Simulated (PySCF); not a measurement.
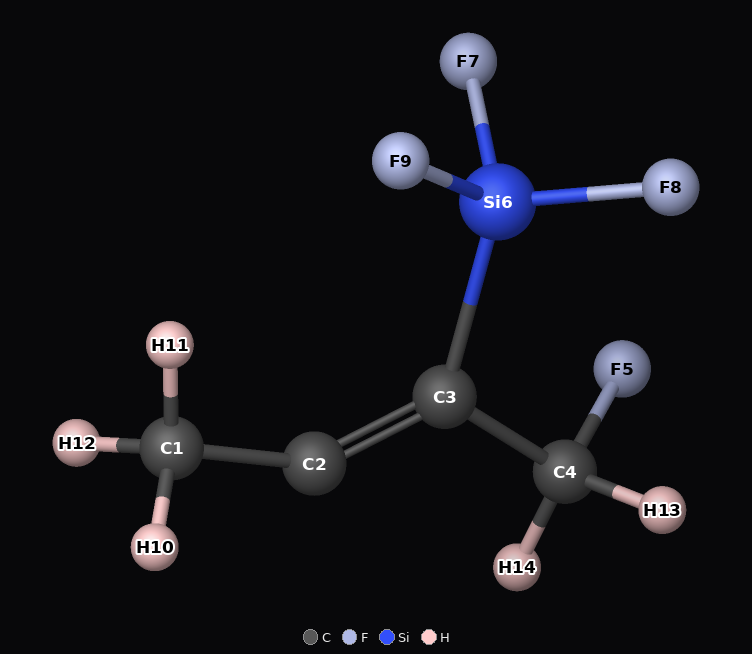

The species is neutral and a spin doublet. Computed geometry: GFN2-xTB optimisation. No frequency run is at hand to confirm it as a minimum. Method: UKS B3LYP, pcH-1 on C F H Si, non-relativistic (PySCF 2.14.0). Fermi-contact and spin-dipolar terms alone, no spin-orbit part.

> Which nucleus has the largest dipolar (anisotropic) hyperfine coupling?

13C at C2: principal values −80.1, −61.2, 141.3 MHz.

List the isotropic and dipolar parts for the nuclei with the largest dipolar parts, one of each equivalent set.

```csv
atom,isotope,a_iso (MHz),dipolar part (MHz)
C2,13C,258.4,"−80.1, −61.2, 141.3"
F8,19F,58.6,"−22.3, −19.9, 42.1"
F7,19F,41.5,"−15.5, −14.5, 30.0"
F5,19F,−9.7,"−12.1, −6.9, 19.0"
Si6,29Si,−216.3,"−16.8, 8.2, 8.6"
C3,13C,−8.1,"−16.6, 0.9, 15.7"
H10,1H,34.8,"−6.6, −5.4, 12.0"
F9,19F,30.2,"−7.5, −4.1, 11.6"
```

The geometry is semi-empirical. Around Si such bond lengths and angles can be off by a tenth of an ångström or more and by several degrees, and values that hang on the shape move with them.

Time and hardware: the PySCF run behind this (14 atoms in its input) took 1.7 min of wall time on one thread of Arm Neoverse V1, with a peak memory of 0.98 GiB. The host was shared with other jobs.
